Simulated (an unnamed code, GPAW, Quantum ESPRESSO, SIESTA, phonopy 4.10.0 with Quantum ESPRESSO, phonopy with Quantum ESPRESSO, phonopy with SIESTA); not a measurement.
## Ba3Ta (Fm-3m): modes at Γ in several programs

Wanted: relaxed cell and Γ modes of Ba3Ta (Fm-3m), from more than one program.

Calculated with Quantum ESPRESSO 7.5; DFT PBE, plane waves, GBRV ultrasoft pseudopotentials (first level).

The structure was built from a prototype and need not be the compound's stable phase.

**1. Starting point**

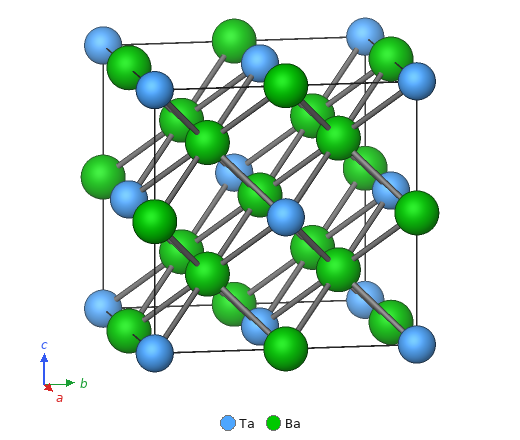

Start, viewed slightly off an axis; tantalum blue, barium green. This picture shows the conventional cell, with its axes. Some periodic images of atoms are drawn too.

Coordinates:

```cif
data_structure
_symmetry_space_group_name_H-M 'P 1'
_symmetry_Int_Tables_number 1
_cell_length_a 6.5502
_cell_length_b 6.5502
_cell_length_c 6.5502
_cell_angle_alpha 60.000
_cell_angle_beta 60.000
_cell_angle_gamma 60.000
_cell_volume 198.72
loop_
_atom_site_label
_atom_site_type_symbol
_atom_site_fract_x
_atom_site_fract_y
_atom_site_fract_z
_atom_site_occupancy
Ta1 Ta 0.00000 0.00000 0.00000 1
Ba2 Ba 0.50000 0.50000 0.50000 1
Ba3 Ba 0.75000 0.75000 0.75000 1
Ba4 Ba 0.25000 0.25000 0.25000 1
```

**2. A probe with smearing**

A cheap run with smearing and empty bands tells whether the crystal has a gap, which sets the smearing width and the k meshes later on.

This step: DFT PBE, scalar-relativistic, plane waves, PAW; PAW set soft_1 (unnamed code).

input.yaml reads:

```yaml
crystal:
  lattice:
    - [-4.63166558, 0.0, 4.63166558]
    - [0.0, 4.63166558, 4.63166558]
    - [-4.63166558, 4.63166558, 0.0]
  atoms:
    - { symbol: Ta, position: [0.0, 0.0, 0.0] }
    - { symbol: Ba, position: [0.5, 0.5, 0.5] }
    - { symbol: Ba, position: [0.75, 0.75, 0.75] }
    - { symbol: Ba, position: [0.25, 0.25, 0.25] }
kpoints:
  mp_grid: { grid: [4, 4, 4] }
hamiltonian:
  xc: pbe
  pseudopotentials: { kind: paw, paw: { folder: soft_1 } }
scf:
  occupations: { method: gaussian, width: 0.1 }
output:
  forces: true
  stress: true
  eigenvalues: true
```

Started as:

```
> dft run input.yaml --threads 4 --pin off --max-ram 9216MiB --backend cpu --events-out ev --progress --plain --runs-dir out
```

Numbers of over 12 decimals in the logs are rounded to 6 here.

Output:

```text
Engine: dft, aarch64-unknown-linux-gnu
Pseudopotentials: kind: paw
Pseudopotential: Ta, paw, valence charge 13, recommended cutoff 420 eV (normal), soft_1/Ta.paw
Pseudopotential: Ba, paw, valence charge 10, recommended cutoff 420 eV (normal), soft_1/Ba.paw
Functional definition: PBE
  parameter kappa = 0.804
  parameter beta = 0.066725
  exchange = pbe_x(kappa = kappa, mu = beta*pi^2/3)
  correlation = pbe_c(beta = beta)
Crystal: 4 atoms, lattice volume = 198.720 Å³
Basis set: ecut = 420 eV, 3839 PW (Γ), exchange–correlation on 90×90×90 points (8 copies of the dense FFT grid, shifted against one another)
Bands: 26, of which v1, the nominal top of the filled ones, is band 22 counted from 1 (21 counted from 0)
Symmetry: 48 space group operations
Space group: Fm-3m (ITA 225), of the structure as read, at distance tolerance 5.8e-5 Å
k-points: 8 of 64
[...]
Σ components = -27777.727336   (vs F -27777.727336, Δ=0.00e0)
--- Forces (eV/Å), atoms counted from 1 ---
  atom   1  Ta     0.00000000     0.00000000    -0.00000000
  atom   2  Ba    -0.00000000    -0.00000000     0.00000000
  atom   3  Ba     0.00000000     0.00000000     0.00000000
  atom   4  Ba     0.00000000    -0.00000000    -0.00000000
  max |Σ_I F_I| component: 6.94e-18 eV/Å
--- Stress (GPa, compression-positive) ---
       -2.829868      -0.000000       0.000000
       -0.000000      -2.829868       0.000000
        0.000000       0.000000      -2.829868
  P = ⅓ Tr σ = -2.8299 GPa (-28.299 kbar)
--- Band table (eV; the first three rows and the last of 8) ---
  k-point 0: bands = [... 18 lower, 6.2238, 7.2091, 7.2091, 7.2091, 7.3573, 7.3573, 7.3573, 8.7892, ... 4 higher]
  k-point 1: bands = [... 18 lower, 6.4915, 6.5725, 6.9587, 7.1449, 7.1449, 7.3636, 7.3636, 8.4832, ... 4 higher]
  k-point 2: bands = [... 18 lower, 6.9059, 7.0193, 7.0193, 7.0839, 7.0839, 7.1751, 7.1751, 7.8710, ... 4 higher]
  k-point 7: bands = [... 18 lower, 6.2512, 6.3835, 7.1821, 7.2414, 7.4259, 7.4259, 7.5281, 8.2942, ... 4 higher]
[key lines of the parts left out:]
SCF converged after 11 iterations
Free energy (F): -27777.727336 eV
Fermi energy:    7.123450 eV
```

The job ended after 1.3 s (4 threads of Arm Neoverse V1, shared host; peak memory 0.51 GiB).

Worked out from the results:

- pressure: -2.830 GPa
- volume per atom: 49.68 Å³
- gap on the k-mesh: 0 eV

No gap opens on this mesh, so smearing is kept; the start stands at -2.8 GPa.

**3. Relaxing the cell, Quantum ESPRESSO PBE**

A level has its own equilibrium cell, which is sought here; levels that aren't relaxed below take the first one's cell. Plane waves with GBRV ultrasoft potentials: the basis doesn't move with the atoms and converges with the cutoff.

This step: DFT PBE, plane waves, GBRV ultrasoft pseudopotentials (Quantum ESPRESSO 7.5).

relax.py reads:

```python
import os
import numpy as np
from ase.io import read, write
from ase.calculators.espresso import Espresso, EspressoProfile
from ase.constraints import FixSymmetry
from ase.optimize import BFGS
from ase.filters import FrechetCellFilter

def calculator(label):
    return Espresso(profile=EspressoProfile(command='mpirun -n 4 pw.x -nk 4', pseudo_dir=os.path.abspath('pseudo')), directory=label,
                    pseudopotentials={'Ta': 'Ta.upf', 'Ba': 'Ba.upf'}, kpts=(8, 8, 8),
                    input_data=dict(ecutwfc=54.0, ecutrho=324.0, occupations='smearing', smearing='fd', degauss=0.00735, conv_thr=1e-10,
                                    mixing_beta=0.7, electron_maxstep=200, tprnfor=True, tstress=True, disk_io='none'))

atoms = read('POSCAR')
atoms.set_constraint(FixSymmetry(atoms, symprec=1e-3))
atoms.calc = calculator('relax')
opt = BFGS(FrechetCellFilter(atoms), trajectory='relax.traj')
if not opt.run(fmax=0.002, steps=80):
    raise RuntimeError('relaxation not converged')
print('cell', atoms.cell.cellpar().round(4), 'volume per atom', round(atoms.get_volume() / len(atoms), 4))
```

POSCAR reads:

```
Ta Ba
 1.0000000000000000
    -4.6316655799999999    0.0000000000000000    4.6316655799999999
     0.0000000000000000    4.6316655799999999    4.6316655799999999
    -4.6316655799999999    4.6316655799999999    0.0000000000000000
 Ta  Ba 
   1   3
Direct
 -0.0000000000000000  0.0000000000000000 -0.0000000000000000
  0.5000000000000000  0.5000000000000000  0.5000000000000000
  0.7500000000000000  0.7500000000000000  0.7500000000000000
  0.2500000000000000  0.2500000000000000  0.2500000000000000
```

Started as:

```
> python relax.py
```

Output:

```text
[clock times left out]
Step          Energy          fmax
BFGS:    0    -4794.560309        0.843587
BFGS:    1    -4794.590084        0.815474
BFGS:    2    -4794.922117        0.280520
BFGS:    3    -4794.955990        0.061175
BFGS:    4    -4794.957954        0.003720
BFGS:    5    -4794.957937        0.000036
cell [ 6.078  6.078  6.078 60.    60.    60.   ] volume per atom 39.6933
```

Relaxation path:

```tsv
step	energy less that of the first step (eV)	volume (Å³)
1	0.0000	198.72
2	-0.0298	196.93
3	-0.3618	169.50
4	-0.3957	156.68
5	-0.3976	158.90
6	-0.3976	158.77
```

```tsv
conventional cell, symmetrised	before	after	change
a (Å)	9.263	8.596	-7.2 %
b (Å)	9.263	8.596	-7.2 %
c (Å)	9.263	8.596	-7.2 %
volume (Å³/atom)	49.68	39.69	-20.1 %
```

Final coordinates:

```
CELL_PARAMETERS angstrom
-4.29783 0.00000 4.29783
0.00000 4.29783 4.29783
-4.29783 4.29783 0.00000
ATOMIC_POSITIONS crystal
Ta 0.00000 0.00000 0.00000
Ba 0.50000 0.50000 0.50000
Ba 0.75000 0.75000 0.75000
Ba 0.25000 0.25000 0.25000
```

Numbers from this step:

| Property | Result |
| --- | --- |
| volume per atom | 39.69 Å³ |

The cutoff is raised for this step, since the stress converges more slowly than the forces and a low one would shrink the cell.

**4. Displaced cells, Quantum ESPRESSO PBE (own cell)**

At the zone centre all cells move alike, so single atoms of the unit cell are moved, by 0.02 Å along the few directions that symmetry leaves unlike.

forces.py reads:

```python
import os
import numpy as np
from ase.io import read, write
from ase.calculators.espresso import Espresso, EspressoProfile
from glob import glob

def calculator(label):
    return Espresso(profile=EspressoProfile(command='mpirun -n 4 pw.x -nk 4', pseudo_dir=os.path.abspath('pseudo')), directory=label,
                    pseudopotentials={'Ta': 'Ta.upf', 'Ba': 'Ba.upf'}, kpts=(8, 8, 8),
                    input_data=dict(ecutwfc=40.0, ecutrho=240.0, occupations='smearing', smearing='fd', degauss=0.00735, conv_thr=1e-10,
                                    mixing_beta=0.7, electron_maxstep=200, tprnfor=True, tstress=False, disk_io='none'))

forces = []
for name in sorted(glob('POSCAR-*')):
    atoms = read(name, format='vasp')
    atoms.calc = calculator(name.replace('POSCAR', 'disp'))
    forces.append(atoms.get_forces())
    print(name, 'energy', round(atoms.get_potential_energy(), 6), 'eV  largest force', round(float(abs(forces[-1]).max()), 5), 'eV/A', flush=True)
np.save('forces.npy', np.array(forces))
```

POSCAR reads:

```
Ta Ba
 1.0000000000000000
    -4.2978271000000019    0.0000000000000000    4.2978271000000019
     0.0000000000000000    4.2978271000000019    4.2978271000000010
    -4.2978271000000019    4.2978271000000019    0.0000000000000000
 Ta  Ba 
   1   3
Direct
 -0.0000000000000000  0.0000000000000000 -0.0000000000000000
  0.5000000000000000  0.5000000000000000  0.5000000000000000
  0.7500000000000000  0.7500000000000000  0.7499999999999999
  0.2500000000000000  0.2500000000000000  0.2500000000000000
```

displace.py reads:

```python
import phonopy
from phonopy.interface.calculator import read_crystal_structure, write_supercells_with_displacements

cell, info = read_crystal_structure('POSCAR', interface_mode='vasp')
ph = phonopy.Phonopy(cell, supercell_matrix=[1, 1, 1], primitive_matrix='P')
ph.generate_displacements(distance=0.02)
write_supercells_with_displacements('vasp', ph.supercell, ph.supercells_with_displacements)
ph.save('phonopy_disp.yaml')
print(len(ph.supercells_with_displacements), 'displaced supercells of', len(ph.supercell), 'atoms')
```

Started as:

```
> python displace.py
> python forces.py
```

Output:

```text
POSCAR-001 energy -4794.90386 eV  largest force 0.01054 eV/A
POSCAR-002 energy -4794.903615 eV  largest force 0.02792 eV/A
POSCAR-003 energy -4794.903698 eV  largest force 0.02205 eV/A
```

The largest force components lie between 0.011 and 0.028 eV/Å. The forces are taken at 40 Ry, well under the cutoff of the relaxation, so they carry a larger basis error.

**5. From forces to phonons, Quantum ESPRESSO PBE (own cell)**

Forces over shifts give the constants, symmetry fills in the rest, and the drift of the forces is removed so that the acoustic modes vanish at Γ.

phonons.py reads:

```python
import numpy as np
import phonopy

ph = phonopy.load('phonopy_disp.yaml', produce_fc=False, is_nac=False)
f = np.load('forces.npy')
ph.forces = f - f.mean(axis=1, keepdims=True)
ph.produce_force_constants()
ph.symmetrize_force_constants()
ph.run_qpoints([[0, 0, 0]])
print('THz', np.round(ph.qpoints.frequencies[0], 3))
ph.set_irreps([0, 0, 0], degeneracy_tolerance=0.05)
ph.show_irreps()
```

Started as:

```
> python phonons.py
```

Output:

```text
THz [-0.     0.     0.     1.12   1.12   1.12   1.684  1.684  1.684  2.446
  2.446  2.446]

-------------------------------
  Irreducible representations
-------------------------------
q-point: [0. 0. 0.]
Point group: m-3m
Point group at q-point: m-3m

Original rotation matrices:

     1         2         3         4         5         6
 --------  --------  --------  --------  --------  --------
  1  0  0  -1  0  0   1  1  1  -1 -1 -1   0  1  0   0 -1  0
  0  1  0   0 -1  0   0  0 -1   0  0  1   1  0  0  -1  0  0
  0  0  1   0  0 -1  -1  0  0   1  0  0  -1 -1 -1   1  1  1

     7         8         9        10        11        12
 --------  --------  --------  --------  --------  --------
  0  0 -1   0  0  1   0  0  1   0  0 -1  -1  0  0   1  0  0
  1  1  1  -1 -1 -1  -1 -1 -1   1  1  1   0 -1  0   0  1  0
  0 -1  0   0  1  0   1  0  0  -1  0  0   1  1  1  -1 -1 -1

    13        14        15        16        17        18
 --------  --------  --------  --------  --------  --------
 -1 -1 -1   1  1  1   0 -1  0   0  1  0   0  0  1   0  0 -1
  0  0  1   0  0 -1  -1  0  0   1  0  0   0  1  0   0 -1  0
  0  1  0   0 -1  0   0  0 -1   0  0  1  -1 -1 -1   1  1  1

    19        20        21        22        23        24
 --------  --------  --------  --------  --------  --------
 -1  0  0   1  0  0  -1 -1 -1   1  1  1   0 -1  0   0  1  0
  0  0 -1   0  0  1   1  0  0  -1  0  0   1  1  1  -1 -1 -1
  0 -1  0   0  1  0   0  0  1   0  0 -1  -1  0  0   1  0  0

    25        26        27        28        29        30
 --------  --------  --------  --------  --------  --------
  1  0  0  -1  0  0   1  1  1  -1 -1 -1   0  1  0   0 -1  0
 -1 -1 -1   1  1  1   0 -1  0   0  1  0   0  0  1   0  0 -1
  0  1  0   0 -1  0   0  0 -1   0  0  1   1  0  0  -1  0  0

    31        32        33        34        35        36
 --------  --------  --------  --------  --------  --------
  0  0 -1   0  0  1  -1 -1 -1   1  1  1   0 -1  0   0  1  0
[...]
37        38        39        40        41        42
 --------  --------  --------  --------  --------  --------
[...]
43        44        45        46        47        48
 --------  --------  --------  --------  --------  --------
[...]
Transformation matrix:

-0.500  0.000 -0.500
 0.000  0.500  0.500
 0.500  0.500  0.000

Rotation matrices after transformation matrix:

     E         i        C4        S4       C4^2       sgh
 --------  --------  --------  --------  --------  --------
[...]
C4        S4       C4^2       sgh       C2        sgd
 --------  --------  --------  --------  --------  --------
[...]
C4^2       sgh       C2        sgd       C3        S6
 --------  --------  --------  --------  --------  --------
[...]
C2        sgd       C3        S6        C4        S4
 --------  --------  --------  --------  --------  --------
[...]
C3        S6        C2        sgd       C3        S6
 --------  --------  --------  --------  --------  --------
[...]
C4        S4        C3        S6        C4        S4
 --------  --------  --------  --------  --------  --------
[...]
0  1  0   0 -1  0   0  0  1   0  0 -1   0  0  1   0  0 -1
  1  0  0  -1  0  0   1  0  0  -1  0  0   0 -1  0   0  1  0

    C3        S6        C2        sgd       C3        S6
 --------  --------  --------  --------  --------  --------
  0 -1  0   0  1  0  -1  0  0   1  0  0   0 -1  0   0  1  0
  0  0  1   0  0 -1   0  0  1   0  0 -1   0  0 -1   0  0  1
 -1  0  0   1  0  0   0  1  0   0 -1  0   1  0  0  -1  0  0

    C2        sgd       C3        S6        C4        S4
 --------  --------  --------  --------  --------  --------
 -1  0  0   1  0  0   0  1  0   0 -1  0   1  0  0  -1  0  0
  0  0 -1   0  0  1   0  0 -1   0  0  1   0  0 -1   0  0  1
  0 -1  0   0  1  0  -1  0  0   1  0  0   0  1  0   0 -1  0

Character table:

  1 (  -0.000): T1u
    ( 3,   0.0) ( 3, 180.0) ( 1,   0.0) ( 1, 180.0) ( 1, 180.0) ( 1,   0.0)
    ( 1,   0.0) ( 1, 180.0) ( 1, 180.0) ( 1,   0.0) ( 1, 180.0) ( 1,   0.0)
    ( 1, 180.0) ( 1,   0.0) ( 1, 180.0) ( 1,   0.0) ( 0,   0.0) ( 0,   0.0)
    ( 1, 180.0) ( 1,   0.0) ( 0,   0.0) ( 0,   0.0) ( 1,   0.0) ( 1, 180.0)
    ( 0,   0.0) ( 0,   0.0) ( 1, 180.0) ( 1,   0.0) ( 0,   0.0) ( 0,   0.0)
    ( 1,   0.0) ( 1, 180.0) ( 0,   0.0) ( 0,   0.0) ( 1,   0.0) ( 1, 180.0)
    ( 0,   0.0) ( 0,   0.0) ( 1, 180.0) ( 1,   0.0) ( 0,   0.0) ( 0,   0.0)
    ( 1, 180.0) ( 1,   0.0) ( 0,   0.0) ( 0,   0.0) ( 1,   0.0) ( 1, 180.0)

  4 (   1.120): T1u
    ( 3,   0.0) ( 3, 180.0) ( 1,   0.0) ( 1, 180.0) ( 1, 180.0) ( 1,   0.0)
    ( 1,   0.0) ( 1, 180.0) ( 1, 180.0) ( 1,   0.0) ( 1, 180.0) ( 1,   0.0)
    ( 1, 180.0) ( 1,   0.0) ( 1, 180.0) ( 1,   0.0) ( 0,   0.0) ( 0,   0.0)
    ( 1, 180.0) ( 1,   0.0) ( 0,   0.0) ( 0,   0.0) ( 1,   0.0) ( 1, 180.0)
    ( 0,   0.0) ( 0,   0.0) ( 1, 180.0) ( 1,   0.0) ( 0,   0.0) ( 0,   0.0)
    ( 1,   0.0) ( 1, 180.0) ( 0,   0.0) ( 0,   0.0) ( 1,   0.0) ( 1, 180.0)
    ( 0,   0.0) ( 0,   0.0) ( 1, 180.0) ( 1,   0.0) ( 0,   0.0) ( 0,   0.0)
    ( 1, 180.0) ( 1,   0.0) ( 0,   0.0) ( 0,   0.0) ( 1,   0.0) ( 1, 180.0)

  7 (   1.684): T2g
[...]
10 (   2.446): T1u
    ( 3,   0.0) ( 3, 180.0) ( 1,   0.0) ( 1, 180.0) ( 1, 180.0) ( 1,   0.0)
    ( 1,   0.0) ( 1, 180.0) ( 1, 180.0) ( 1,   0.0) ( 1, 180.0) ( 1,   0.0)
    ( 1, 180.0) ( 1,   0.0) ( 1, 180.0) ( 1,   0.0) ( 0,   0.0) ( 0,   0.0)
    ( 1, 180.0) ( 1,   0.0) ( 0,   0.0) ( 0,   0.0) ( 1,   0.0) ( 1, 180.0)
    ( 0,   0.0) ( 0,   0.0) ( 1, 180.0) ( 1,   0.0) ( 0,   0.0) ( 0,   0.0)
    ( 1,   0.0) ( 1, 180.0) ( 0,   0.0) ( 0,   0.0) ( 1,   0.0) ( 1, 180.0)
    ( 0,   0.0) ( 0,   0.0) ( 1, 180.0) ( 1,   0.0) ( 0,   0.0) ( 0,   0.0)
    ( 1, 180.0) ( 1,   0.0) ( 0,   0.0) ( 0,   0.0) ( 1,   0.0) ( 1, 180.0)
```

Numbers from this step:

```
highest optical zone-centre mode (no LO-TO term) : 81.58 cm⁻¹
lowest optical zone-centre mode                  : 37.34 cm⁻¹
```

No LO-TO term; unit eigenvectors of the mass-weighted matrix. Modes at Γ, with each element's share of the kinetic energy:

```tsv
mode	frequency (cm⁻¹)	symmetry	Ta %	Ba %
1	0.0	T1u	31	69
2	0.0	T1u	31	69
3	0.0	T1u	31	69
4	37.3	T1u	67	33
5	37.3	T1u	67	33
6	37.3	T1u	67	33
7	56.2	T2g	0	100
8	56.2	T2g	0	100
9	56.2	T2g	0	100
10	81.6	T1u	3	97
11	81.6	T1u	3	97
12	81.6	T1u	3	97
```

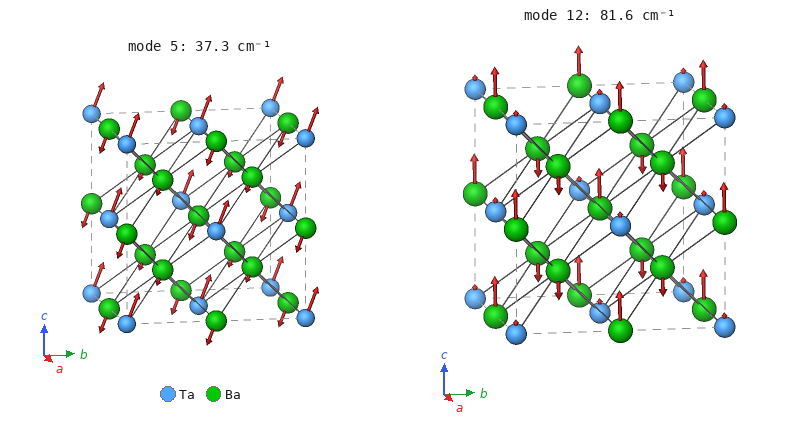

Displacement patterns of modes 5 and 12 at Γ; arrows are exaggerated. Some periodic images of atoms are drawn too.

The lowest optical mode at Γ lies at 37 cm⁻¹.

**6. Relaxing the cell, SIESTA PBE DZP**

A level has its own equilibrium cell, which is sought here; levels that aren't relaxed below take the first one's cell. Strictly confined atomic orbitals (DZP) keep the basis small; forces then carry an error of the basis and a ripple from the real-space grid.

This step: DFT PBE, numerical atomic orbitals (DZP), PseudoDojo norm-conserving pseudopotentials converted to PSML (SIESTA 5.4.2).

relax.py reads:

```python
import os
import numpy as np
from ase.io import read, write
from ase.units import Rydberg
from ase.calculators.siesta import Siesta
from ase.calculators.siesta.parameters import Species
from ase.constraints import FixSymmetry
from ase.optimize import BFGS
from ase.filters import FrechetCellFilter

def calculator(label):
    return Siesta(label='siesta', directory=label, command='mpirun -n 4 siesta < PREFIX.fdf > PREFIX.out', xc='PBE', basis_set='DZP',
                  energy_shift=0.002 * Rydberg, mesh_cutoff=800 * Rydberg, spin='non-polarized', pseudo_path=os.path.abspath('pseudo'), symlink_pseudos=True,
                  species=[Species(symbol=e, basis_set='DZP', pseudopotential=e + '.psml') for e in ['Ta', 'Ba']],
                  fdf_arguments={'kgrid.MonkhorstPack': ['8 0 0 0.0', '0 8 0 0.0', '0 0 8 0.0'], 'SCF.DM.Tolerance': 1e-6, 'MaxSCFIterations': 200, 'SCF.MustConverge': True,
                                 'ElectronicTemperature': '0.1 eV', 'SCF.Mixer.Weight': 0.2, 'SCF.Mixer.History': 8, 'Diag.ParallelOverK': True,
                                 'Grid.CellSampling': ['0.5 0.5 0.0', '0.5 0.0 0.5', '0.0 0.5 0.5']})

atoms = read('POSCAR')
atoms.set_constraint(FixSymmetry(atoms, symprec=1e-3))
atoms.calc = calculator('relax')
opt = BFGS(FrechetCellFilter(atoms), trajectory='relax.traj')
if not opt.run(fmax=0.002, steps=80):
    raise RuntimeError('relaxation not converged')
print('cell', atoms.cell.cellpar().round(4), 'volume per atom', round(atoms.get_volume() / len(atoms), 4))
```

POSCAR is that of step 4.

Started as:

```
> python relax.py
```

Output:

```text

```

The run was cut off at its time limit.

The time allotted to this level ran out, so this level gives no phonons.

**7. Displaced cells, GPAW PBE dzp**

Atomic orbitals (dzp) on a grid make a smaller and less complete basis than plane waves.

This step: DFT PBE, scalar-relativistic, numerical atomic orbitals (dzp), GPAW PAW setups (GPAW 26.7.0).

forces.py reads:

```python
import os
import numpy as np
from ase.io import read, write
from gpaw import GPAW, FermiDirac
from glob import glob
from ase.parallel import parprint, world

def calculator(label):
    return GPAW(mode='lcao', basis='dzp', h=0.14, xc='PBE', kpts={'size': (8, 8, 8), 'gamma': True},
                occupations=FermiDirac(0.1), convergence={'density': 1e-7}, maxiter=200, txt=label + '.txt')

forces = []
for name in sorted(glob('POSCAR-*')):
    atoms = read(name, format='vasp')
    atoms.calc = calculator(name.replace('POSCAR', 'disp'))
    forces.append(atoms.get_forces())
    parprint(name, 'energy', round(atoms.get_potential_energy(), 6), 'eV  largest force', round(float(abs(forces[-1]).max()), 5), 'eV/A', flush=True)
if world.rank == 0:
    np.save('forces.npy', np.array(forces))
```

POSCAR is that of step 6.

displace.py is that of step 4.

Started as:

```
> python displace.py
> mpirun -n 4 gpaw python forces.py
```

Output:

```text

```

The run was cut off at its time limit.

The time allotted to this level ran out, so this level gives no phonons.

(Continued in part 2 of 2.)

[Host names and launcher messages were left out of these logs when they were recorded.]

[Logs are printed without paths, hosts, clocks, repeated set-up lines and the standing remarks that a program may print on its own settings, such as how far it seeks lower states.]

[Hosts, paths, dates, database ids (printed as entryN), source tags and the programs' standing remarks are cut or masked in the printed files.]
